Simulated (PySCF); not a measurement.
# CH$_{4}$BrClGaN: what the fields show

```tsv
atom	x (Å)	y (Å)	z (Å)
C	-1.3252	0.0598	-0.2008
N	-0.1135	-0.5461	0.2958
Ga	1.5521	0.0976	0.1296
Cl	3.2025	-0.9021	1.0391
Br	1.9108	2.0068	-1.0436
H	-2.0540	0.2525	0.6064
H	-1.8264	-0.5597	-0.9663
H	-1.0968	1.0293	-0.6684
H	-0.2426	-1.4264	0.7817
```

Geometry: PBE0-D3(BJ)/def2-SVP.

These are results of CAM-B3LYP/def2-SVPD, SCF density, gas phase in PySCF, not measurements.

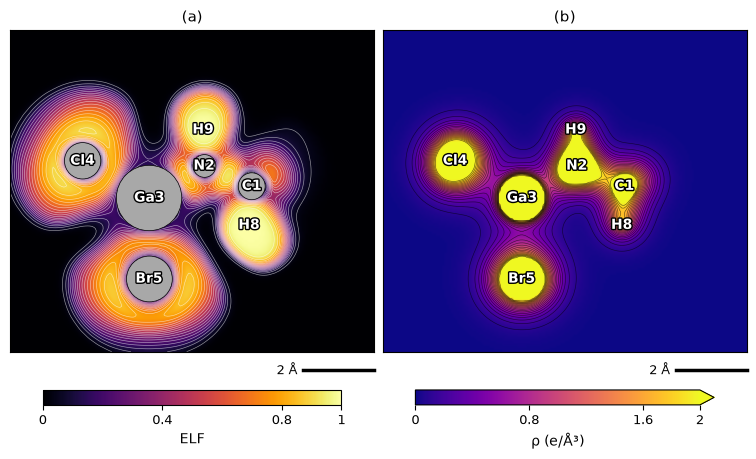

Figure 1. (a) electron localisation function; (b) total electron density on the plane of atoms N2, Ga3 and Cl4. Grey discs cover the atomic cores in the ELF map.

### Read the bonding off the picture.

- The plane passes through C, N, Ga, Cl, Br and H nuclei.
- C–N (1.44 Å): the density is about 1.9 e/Å³ at the midpoint; the ELF peaks at about 0.95 between the atoms (a shared electron pair).
- Ga–N (1.79 Å): ρ at the midpoint is about 0.98 e/Å³; the ELF peaks at about 0.85 in the valence shell of N, 0.6 Å from its nucleus, and is about 0.35 at the midpoint.
- Ga–Cl (2.13 Å): the density is about 0.71 e/Å³ at the midpoint; the ELF peaks at about 0.85 in the valence shell of Cl, 0.8 Å from its nucleus, and is about 0.60 at the midpoint.
- Ga–Br (2.27 Å): ρ is about 0.66 e/Å³ halfway; the ELF peaks at about 0.75 in the valence shell of Br, 1.0 Å from its nucleus, and is about 0.65 at the midpoint.
- N–H (1.01 Å): ρ is about 2.8 e/Å³ halfway; the ELF climbs to about 1 towards the hydrogen, as it does in any bond to H: a covalent bond by its length.
- The ELF also peaks beside Br5 and Cl4, away from the bonds: lone-pair regions.

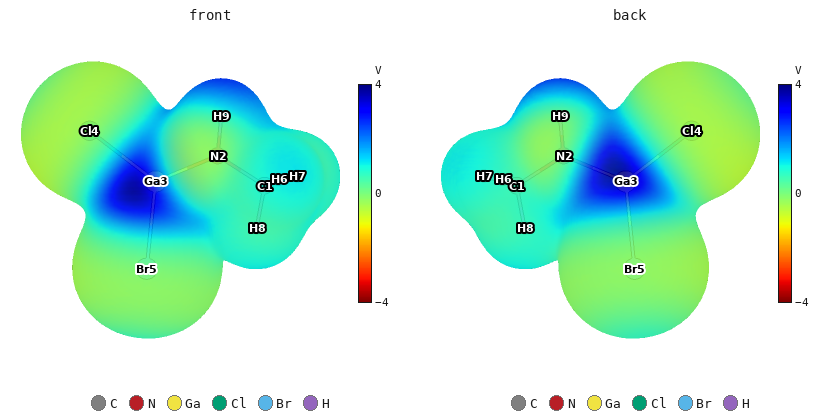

Figure 2. The molecular electrostatic potential painted on the density surface at 0.004 e/bohr³, seen from the front and from behind; the colour scale runs from red (negative) to blue (positive).

### Which sites attract a positive test charge, and which a negative one?

A positive charge is drawn to the negative regions and a negative charge to the positive ones. The most negative region (about −0.6 V, or −14 kcal/mol for a unit charge) lies over Cl4, the most positive (about +3.7 V, or +85 kcal/mol for a unit charge) over Ga3. Br5 shows a σ-hole: about +0.7 V, or +16 kcal/mol for a unit charge at the tip opposite its bond, against about −0.2 V on its flanks.

Time and hardware: the TDDFT CAM-B3LYP/def2-SVPD run behind this (9 atoms in its input) took 1.7 min on one thread (processor not recorded).
